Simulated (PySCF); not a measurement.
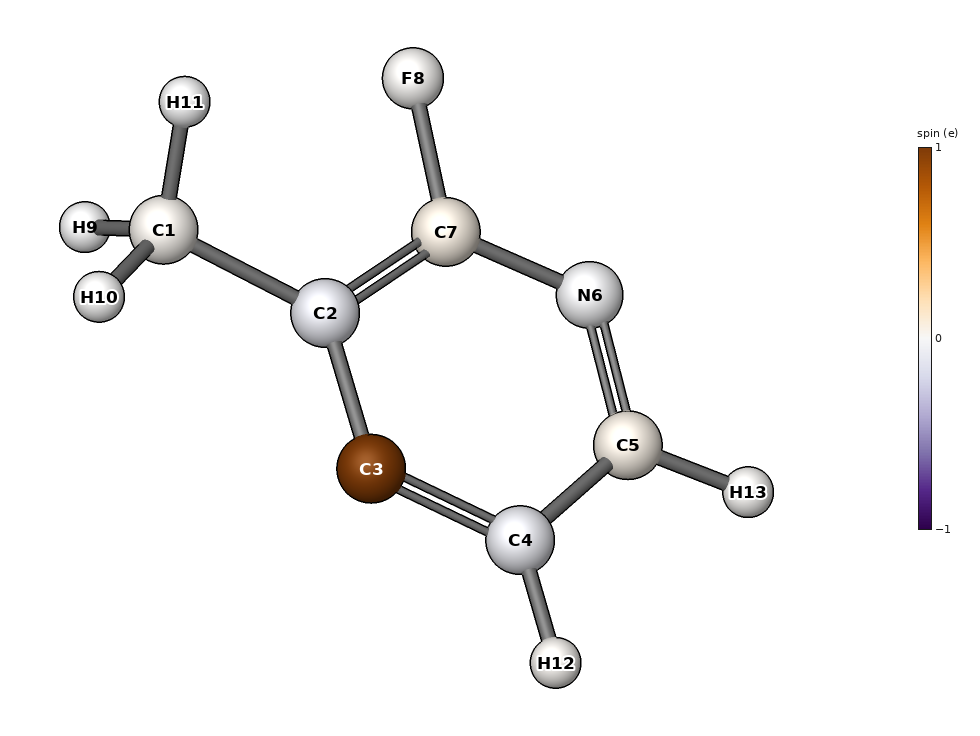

Atoms are coloured by their Mulliken spin populations. State: neutral, doublet. Computed geometry: GFN2-xTB optimisation. No frequency run is at hand to confirm it as a minimum. Properties computed with UKS B3LYP, pcH-1 on C F H N, non-relativistic (PySCF 2.14.0).

### Which atom carries the largest spin population?

C3 (0.99 e).

### Which atom has the lowest spin population?

C2 (−0.08 e); a negative value comes from spin polarisation.

List the Mulliken spin populations.

```csv
atom,value (e)
C1,0.02
C2,−0.08
C3,0.99
C4,−0.07
C5,0.05
N6,−0.02
C7,0.06
F8,0.01
H9,0.00
H10,0.00
H11,0.00
H12,0.02
H13,0.01
```

Mulliken values depend strongly on the basis set.

The PySCF run behind this (13 atoms in its input) took 60 s (wall time) on one thread of Arm Neoverse V2, with a peak memory of 1 GiB. The host was shared with other jobs.
